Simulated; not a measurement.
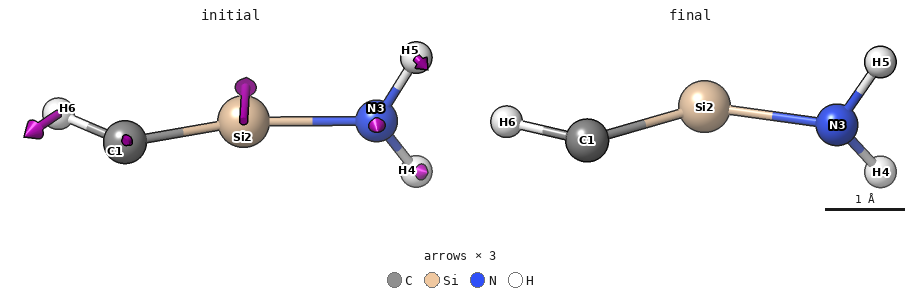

The structure of CH3NSi before (left) and after (right) a relaxation, at one scale. The purple arrows give the displacements, 3 times their true length.

The picture is a ball-and-stick view, seen at a tilt.

Method: RKS PBE-D4/def2-SVP.

Input
```yaml
crystal:
  periodic: [false, false, false]
  atoms:
    - {symbol: C, position_ang: [1.660324, 0.150479, 1.009718]}
    - {symbol: Si, position_ang: [0.293262, -0.035765, 0.248878]}
    - {symbol: N, position_ang: [-0.985261, 0.124094, -0.841553]}
    - {symbol: H, position_ang: [-1.064808, -0.524055, -1.625119]}
    - {symbol: H, position_ang: [-1.808977, 0.664831, -0.577935]}
    - {symbol: H, position_ang: [1.976052, -0.399664, 1.858987]}
basis:
  gaussian: {orbitals: def2-SVP}
hamiltonian: {xc: pbe, dispersion: d4}
relax: {f_tol: 0.03, max_steps: 250}
```

Launched with:
```bash
dft run in.yaml --threads 2 --pin off --events-out ev --progress --plain --max-ram 4352MiB
```

Describe what moved and what it gained.

The largest move after the best rigid fit is that of Si2, 0.34 Å. By element the largest moves are Si 0.34 Å, H 0.24 Å, N 0.09 Å, C 0.05 Å. Some distances before and after: C1–Si2 1.576 → 1.673 Å, C1–H6 1.060 → 1.104 Å, Si2–N3 1.688 → 1.731 Å, N3–H4 1.020 → 1.024 Å. Bond angles that change, for instance: C1–Si2–N3 163.3° → 139.1°, H4–N3–H5 118.2° → 111.0°, Si2–C1–H6 125.7° → 130.7°. Over 6 geometry steps the energy falls by 8.96 kcal/mol. The largest force component goes from 3.1 to 0.012 eV/Å.

The run behind this (6 atoms in its input) took 6 s (wall time) on 2 threads of Arm Neoverse V2. The host was shared, so the time is rough. The program was a development build.
